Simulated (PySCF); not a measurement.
# C₄H₄Se: reorganisation energies

Aim: compute the reorganisation energies of C₄H₄Se (`c1cc[se]c1`).

Programs: PySCF 2.14.0, with routines of our own; each step states its level. All values are computed. Atoms count from 0.

## Step 1: The system as given

9 atoms, charge 0, multiplicity 1; geometry from: GFN2-xTB.

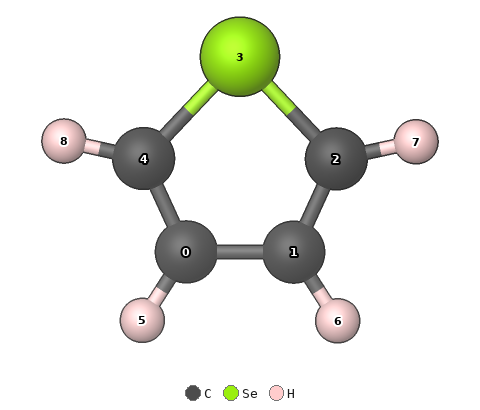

The starting geometry (carbon dark grey, selenium green, hydrogen pink).

## Step 2: Geometry optimisation at LC-wPBE/def2-SVP

Job settings and geometry (Å):

```
{"job": {"xc": "LC-wPBE", "basis": "def2-SVP", "grid": 1, "kind": "geom"}, "charge": 0, "multiplicity": 1}
C      0.632482    -0.740613    -0.154027
C     -0.774758    -0.581694    -0.174431
C     -1.202938     0.674212     0.108119
Se     0.202460     1.835838     0.442582
C      1.322242     0.388969     0.143870
H      1.112929    -1.682526    -0.358255
H     -1.446487    -1.393844    -0.396126
H     -2.222421     1.012869     0.148672
H      2.390052     0.492783     0.214417
```

Command:

```bash
OMP_NUM_THREADS=1 python excited_run.py task.json out
```

This one command runs all jobs of the session in turn.

Output:

```text
step   0  E = -2555.51010455  max force = 0.012827
step   1  E = -2555.50273671  max force = 0.020887
step   2  E = -2555.50857700  max force = 0.008662
step   3  E = -2555.50943869  max force = 0.015494
step   4  E = -2555.51090192  max force = 0.005700
step   5  E = -2555.51120582  max force = 0.000535
step   6  E = -2555.51121794  max force = 0.000171
optimisation converged
```

It took 57 s on 1 thread of Arm Neoverse V1, shared host; peak memory 0.54 GiB.

Step by step: (the energy doesn't fall at every step)

```csv
step,energy from step 0 (eV),largest force component (eV/Å)
0,0.0000,0.6596
1,0.2005,1.0741
2,0.0416,0.4454
3,0.0181,0.7967
4,-0.0217,0.2931
5,-0.0300,0.0275
6,-0.0303,0.0088
```

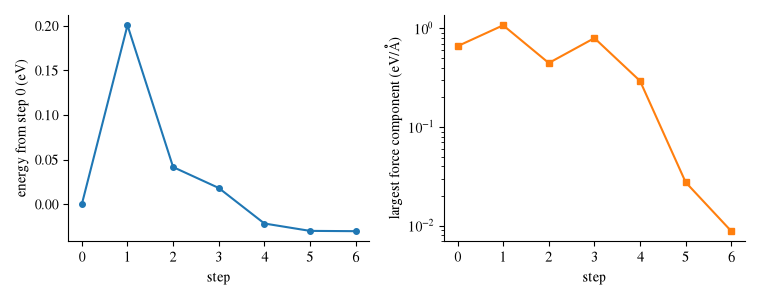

Energy and force, step by step.

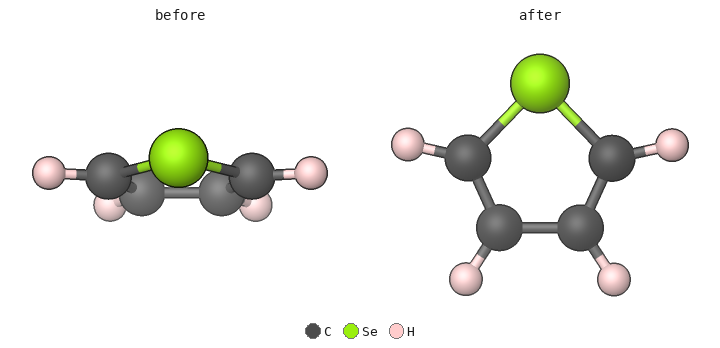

Before and after, at one scale.

Close pairs (by a distance rule), those that changed most:

```csv
bond,before (Å),after (Å),change (Å)
C0–C1,1.416,1.432,+0.016
C2–H7,1.075,1.090,+0.015
C0–H5,1.077,1.092,+0.015
C1–H6,1.077,1.092,+0.015
C4–H8,1.075,1.090,+0.015
C2–Se3,1.854,1.839,-0.015
Se3–C4,1.854,1.840,-0.014
C1–C2,1.357,1.359,+0.002
```

The next job starts from the end point, and lists it.

```csv
at the end point,value
point group (found at 0.08 Å tolerance),C2v
"rotational constants (GHz, main isotopes)","7.677, 3.438, 2.374"
dipole moment (D),0.32
```

## Step 3: Relaxation after adding or removing an electron (C₄H₄Se+ (doublet)): UKS LC-wPBE/def2-SVP

Job settings and geometry (Å):

```
{"job": {"kind": "ionopt", "ions": [1], "xc": "LC-wPBE", "basis": "def2-SVP", "grid": 1}, "charge": 1, "multiplicity": 2}
C      0.717033    -0.145027    -0.672838
C     -0.705800     0.018111    -0.696071
C     -1.268571     0.195761     0.527688
Se    -0.009577     0.174230     1.868272
C      1.265036    -0.093783     0.569156
H      1.312543    -0.297105    -1.574996
H     -1.290871     0.001507    -1.617549
H     -2.326922     0.338424     0.745190
H      2.320442    -0.193022     0.821880
```

Level: UKS LC-wPBE/def2-SVP geometry optimisation of the ion from the geometry of its parent, gas phase.

Output:

```text
step       E/Eh        max force   <S^2>
  0   -2555.17596593   0.048749   0.8032
  1   -2555.17599062   0.031659   0.7975
  2   -2555.18110804   0.021885   0.7948
  3   -2555.18264667   0.022005   0.7873
  4   -2555.18400984   0.017521   0.7868
  5   -2555.18543197   0.016357   0.7874
  6   -2555.18649142   0.011660   0.7907
  7   -2555.18693025   0.015806   0.7931
  8   -2555.18720260   0.003176   0.7910
  9   -2555.18724965   0.001874   0.7911
 10   -2555.18726309   0.000507   0.7911
 11   -2555.18726385   0.000132   0.7911
optimisation converged
```

It took 4.8 min on 1 thread of Arm Neoverse V1, shared host; peak memory 0.63 GiB.

From this job:

```csv
quantity,value
geometry moved (RMSD),0.042 Å
⟨S²⟩,0.791
```

Bonds of the start that changed most:

```csv
bond,start (Å),end (Å)
C4–C0,1.359,1.420
C1–C2,1.359,1.420
C0–C1,1.432,1.371
Se3–C4,1.840,1.833
C2–Se3,1.839,1.834
C4–H8,1.090,1.095
```

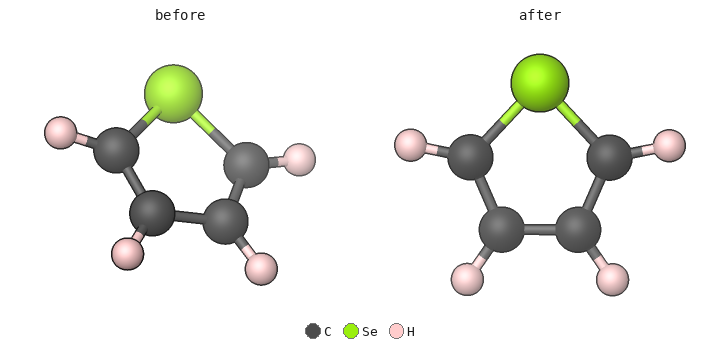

Before and after.

Mulliken spin populations:

```csv
atom,value (e)
C0,0.01
C1,0.01
C2,0.61
Se3,-0.18
C4,0.61
H5,0.00
H6,0.00
H7,-0.03
H8,-0.03
```

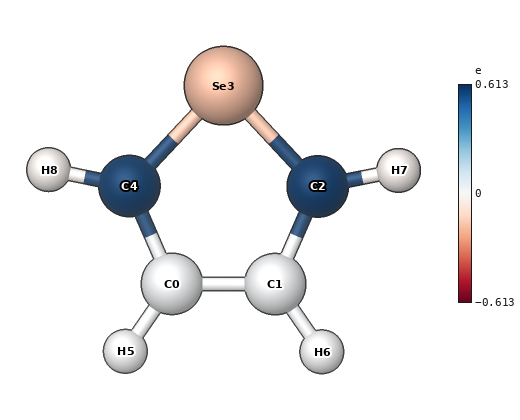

Mulliken spin populations, as colours on the atoms.

## Step 4: Reorganisation energies: UKS LC-wPBE/def2-SVP

Settings changed since step 3:

```diff
@@ -1,2 +1,2 @@
-{"job": {"kind": "ionopt", "ions": [1], "xc": "LC-wPBE", "basis": "def2-SVP", "grid": 1}, "charge": 1, "multiplicity": 2}
+{"job": {"kind": "reorg", "ions": [1, -1], "xc": "LC-wPBE", "basis": "def2-SVP", "grid": 1}, "charge": 0, "multiplicity": 1}
 C      0.717033    -0.145027    -0.672838
```

Method: UKS LC-wPBE/def2-SVP four-point reorganisation energy, gas phase.

Output:

```text
final grid: 37944 points
cycle   1  E = -2555.4881882506  dE =  1.759e-01  |g| = 2.687e-01  |ddm| = 3.459e+00
cycle   2  E = -2555.5070991973  dE = -1.891e-02  |g| = 1.508e-01  |ddm| = 4.595e-01
cycle   3  E = -2555.5105558218  dE = -3.457e-03  |g| = 4.586e-02  |ddm| = 1.641e-01
cycle   4  E = -2555.5111436524  dE = -5.878e-04  |g| = 1.455e-02  |ddm| = 8.662e-02
cycle   5  E = -2555.5112096456  dE = -6.599e-05  |g| = 3.430e-03  |ddm| = 2.487e-02
cycle   6  E = -2555.5112161699  dE = -6.524e-06  |g| = 1.144e-03  |ddm| = 7.831e-03
cycle   7  E = -2555.5112176723  dE = -1.502e-06  |g| = 4.137e-04  |ddm| = 4.156e-03
cycle   8  E = -2555.5112179114  dE = -2.391e-07  |g| = 1.548e-04  |ddm| = 1.793e-03
cycle   9  E = -2555.5112179377  dE = -2.632e-08  |g| = 5.348e-05  |ddm| = 6.560e-04
cycle  10  E = -2555.5112179397  dE = -2.008e-09  |g| = 2.552e-05  |ddm| = 1.610e-04
cycle  11  E = -2555.5112179400  dE = -2.815e-10  |g| = 3.923e-06  |ddm| = 6.809e-05
converged SCF energy = -2555.5112179400

hole transfer: vertical 9.0931 eV, relaxation of the ion converged
  adiabatic 8.8152 eV, lambda(ion) 0.2779, lambda(parent) 0.2565, total 0.5343 eV

electron transfer: vertical -1.4403 eV, relaxation of the ion skipped
```

Run time: 18 s. Hardware: 1 thread of Arm Neoverse V1, shared host; peak memory 0.63 GiB.

## Step 5: Outcome

| quantity | value |
| --- | --- |
| point group | C2v |
| rotational constants (main isotopes) | 7.68, 3.44, 2.37 GHz |
| geometry moved (RMSD) (step 3, UKS LC-wPBE/def2-SVP) | 0.042 Å |
| hole reorganisation energy (step 4, UKS LC-wPBE/def2-SVP) | 0.5343 eV |

What this shows: The optimisation took 6 steps and gained 0.030 eV; among the close pairs (by a distance rule), C0–C1 changed most, from 1.416 to 1.432 Å. No frequency check was run at this level, so the end point may be a saddle. In step 3 (relaxation after adding or removing an electron), among the bonds C4–C0 changes most, from 1.359 to 1.420 Å. Steps that list no spin-orbit terms leave them out, which matters at and beside the heavy atoms.
